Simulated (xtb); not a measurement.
# doublet CH7BBrN+ at 3 levels

Aim: a comparison of 3 runs (GFN2-xTB, GFN0-xTB, GFN1-xTB) of doublet CH7BBrN+. 

Program for the calculation: xtb 6.7.1.

17 further runs of the same task are left out: 17 set aside as unsound or not needed.

## (1) The system as given

CH7BBrN+: 11 atoms, total charge +1, spin state doublet. As SMILES of the parent species, `C[BH-]([NH3+])Br`. Geometry: relaxed at GFN2-xTB. That shape belongs to the parent species and isn't relaxed for this state.

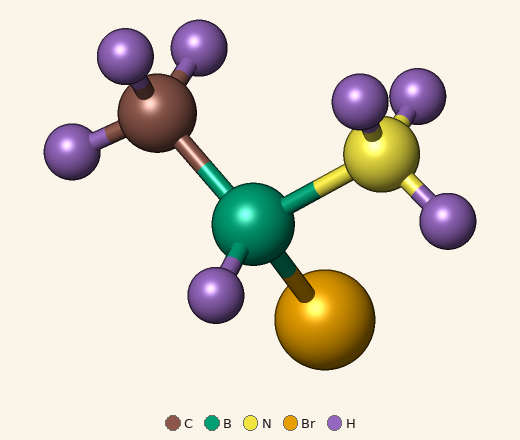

The structure, seen from a chosen angle (carbon brown, boron teal, nitrogen yellow, bromine amber, hydrogen purple).

## (2) Energy and forces at GFN2-xTB (run 1)

xcontrol reads:

```
$chrg 1
$spin 1
$end
```

coord reads:

```
$coord
     -1.247956235442      2.029471371542     -0.935301048122  c
     -0.941480452550     -0.534131089125      0.672326760619  b
      2.101469936890     -1.263074044439      0.652579122617  n
     -2.464259558296     -3.534978380509     -1.069528294754  br
     -0.529368979291      1.856013410562     -2.860119386882  h
     -3.223457028864      2.577964379214     -1.097987570191  h
     -0.271364671496      3.614082316086     -0.051268269761  h
     -1.582570040329     -0.450907550597      2.819924912212  h
      2.657125006575     -1.442144492008     -1.182647300575  h
      2.359701011820     -2.953963186231      1.535856010528  h
      3.142123216460      0.101667265505      1.516183961571  h
$end
```

Command:

```bash
$ xtb --gfn2 --input xcontrol --json --grad -- coord | tee run.log
```

What it wrote:

```text
* xtb version 6.7.1
[...]
          :  # basis functions                  29          :
[...]
          :  # electrons                        25          :
[...]
          :  Hamiltonian                  GFN2-xTB          :
[...]
          :  net charge                          1          :
          :  unpaired electrons                  1          :
[...]
   *** convergence criteria satisfied after 19 iterations ***
[...]
         ::                     SUMMARY                     ::
         :::::::::::::::::::::::::::::::::::::::::::::::::::::
         :: total energy             -13.499993783692 Eh    ::
         :: gradient norm              0.039184970198 Eh/a0 ::
         :: HOMO-LUMO gap              8.230780879941 eV    ::
         ::.................................................::
         :: SCC energy               -13.630060277854 Eh    ::
         :: -> isotropic ES            0.123229675123 Eh    ::
         :: -> anisotropic ES         -0.008807521624 Eh    ::
         :: -> anisotropic XC          0.005719433617 Eh    ::
         :: -> dispersion             -0.004854759688 Eh    ::
         :: repulsion energy           0.130066494162 Eh    ::
         :: add. restraining           0.000000000000 Eh    ::
         :: total charge               1.000000000272 e     ::
         :::::::::::::::::::::::::::::::::::::::::::::::::::::
[...]
        13        1.0621           -0.6079817             -16.5440 (HOMO)
        14                         -0.3055061              -8.3132 (LUMO)
[...]
          | TOTAL ENERGY              -13.499993783692 Eh   |
          | GRADIENT NORM               0.039184970198 Eh/α |
          | HOMO-LUMO GAP               8.230780879941 eV   |
           -------------------------------------------------
[...]
```

Standard error:

```text
normal termination of xtb
```

It took 0.042 s on 1 thread of Intel Xeon Platinum 8259CL at 2.50GHz (Skylake/Cascade Lake), shared host.

## (3) Energy and forces at GFN0-xTB (run 2)

.CHRG reads:

```
1
```

.UHF reads:

```
1
```

in.coord reads:

```
$coord angs
    -0.6603900     1.0739500    -0.4949400  C
    -0.4982100    -0.2826500     0.3557800  B
     1.1120500    -0.6683900     0.3453300  N
    -1.3040300    -1.8706300    -0.5659700  Br
    -0.2801300     0.9821600    -1.5135100  H
    -1.7057800     1.3642000    -0.5810300  H
    -0.1436000     1.9124900    -0.0271300  H
    -0.8374600    -0.2386100     1.4922400  H
     1.4060900    -0.7631500    -0.6258300  H
     1.2487000    -1.5631700     0.8127400  H
     1.6627400     0.0538000     0.8023300  H
$end
```

Command:

```bash
$ xtb --grad --gfn0 -- in.coord > xtb.out
```

What it wrote:

```text
* xtb version 6.7.1
[...]
          :  # basis functions                  36          :
[...]
          :  # electrons                        25          :
[...]
 Zeroth order Hamiltonian       ...        0 min,  0.000 sec ( 10.712%)
[...]
         ::                     SUMMARY                     ::
         :::::::::::::::::::::::::::::::::::::::::::::::::::::
         :: total energy             -12.186423462457 Eh    ::
         :: gradient norm              0.058720632742 Eh/a0 ::
         :: HOMO-LUMO gap              5.959862396355 eV    ::
         ::.................................................::
         :: H0 energy                -13.620420012755 Eh    ::
         :: repulsion energy           0.148607404932 Eh    ::
         :: electrostat energy         1.313007481712 Eh    ::
         :: -> Gsolv                   0.000000000000 Eh    ::
         ::    -> Gsasa                0.000000000000 Eh    ::
         ::    -> Gshift               0.000000000000 Eh    ::
         :: dispersion energy         -0.002232368444 Eh    ::
         :: short-range corr.         -0.025385967903 Eh    ::
         :: add. restraining           0.000000000000 Eh    ::
         :: total charge               1.000000000000 e     ::
         :::::::::::::::::::::::::::::::::::::::::::::::::::::
[...]
        13        1.1461           -0.4214799             -11.4691 (HOMO)
        14                         -0.2024590              -5.5092 (LUMO)
[...]
          | TOTAL ENERGY              -12.186423462457 Eh   |
          | GRADIENT NORM               0.058720632742 Eh/α |
          | HOMO-LUMO GAP               5.959862396355 eV   |
           -------------------------------------------------
[...]
```

Standard error:

```text
normal termination of xtb
```

Run time: 0.038 s. Hardware: 1 thread of Intel Xeon Platinum 8259CL at 2.50GHz (Skylake/Cascade Lake), shared host.

## (4) Energy and forces at GFN1-xTB (run 3)

input.inp reads:

```
$chrg 1
$spin 1
$end
```

coord reads:

```
$coord angs
    -0.6603900     1.0739500    -0.4949400  C
    -0.4982100    -0.2826500     0.3557800  B
     1.1120500    -0.6683900     0.3453300  N
    -1.3040300    -1.8706300    -0.5659700  Br
    -0.2801300     0.9821600    -1.5135100  H
    -1.7057800     1.3642000    -0.5810300  H
    -0.1436000     1.9124900    -0.0271300  H
    -0.8374600    -0.2386100     1.4922400  H
     1.4060900    -0.7631500    -0.6258300  H
     1.2487000    -1.5631700     0.8127400  H
     1.6627400     0.0538000     0.8023300  H
$end
```

Command:

```bash
$ xtb --grad --json -I input.inp --gfn 1 -P 1 -- coord | tee coord.out
```

What it wrote:

```text
* xtb version 6.7.1
[...]
          :  # basis functions                  36          :
[...]
          :  # electrons                        25          :
[...]
          :  Hamiltonian                  GFN1-xTB          :
[...]
          :  net charge                          1          :
          :  unpaired electrons                  1          :
[...]
   *** convergence criteria satisfied after 14 iterations ***
[...]
         ::                     SUMMARY                     ::
         :::::::::::::::::::::::::::::::::::::::::::::::::::::
         :: total energy             -13.921895893170 Eh    ::
         :: gradient norm              0.039885903949 Eh/a0 ::
         :: HOMO-LUMO gap              6.336644525989 eV    ::
         ::.................................................::
         :: SCC energy               -14.058430992332 Eh    ::
         :: -> electrostatic           0.116309813548 Eh    ::
         :: repulsion energy           0.140197675372 Eh    ::
         :: dispersion energy         -0.003662575944 Eh    ::
         :: halogen bond corr.        -0.000000000266 Eh    ::
         :: add. restraining           0.000000000000 Eh    ::
         :: total charge               1.000000000042 e     ::
         :::::::::::::::::::::::::::::::::::::::::::::::::::::
[...]
        13        1.0002           -0.6483686             -17.6430 (HOMO)
        14                         -0.4155012             -11.3064 (LUMO)
[...]
          | TOTAL ENERGY              -13.921895893170 Eh   |
          | GRADIENT NORM               0.039885903949 Eh/α |
          | HOMO-LUMO GAP               6.336644525989 eV   |
           -------------------------------------------------
[...]
```

Standard error:

```text
normal termination of xtb
```

It took 0.046 s on 1 thread of Intel Xeon Platinum 8259CL at 2.50GHz (Skylake/Cascade Lake), shared host.

## (5) Overview of the runs

```
run     level  energy (Eh)  HOMO energy (eV)  LUMO energy (eV)  dispersion energy (kJ/mol)  wall time
  1  GFN2-xTB   -13.499994            -16.54             -8.31                      -12.75    0.042 s
  2  GFN0-xTB   -12.186423            -11.47             -5.51                       -5.86    0.038 s
  3  GFN1-xTB   -13.921896            -17.64            -11.31                       -9.62    0.046 s
```

## (6) Results

```
                          quantity         value
               run 3: total energy  -13.92190 Eh
run 3: HOMO energy (partly filled)     -17.64 eV
                run 3: LUMO energy     -11.31 eV
          run 3: dispersion energy  -9.62 kJ/mol
   run 3: largest force on an atom    1.525 eV/Å
```

**Reading.** Force-field and semi-empirical energies have zeros of their own, so their totals don't compare. All runs together took 0.13 s, the longest 0.046 s.
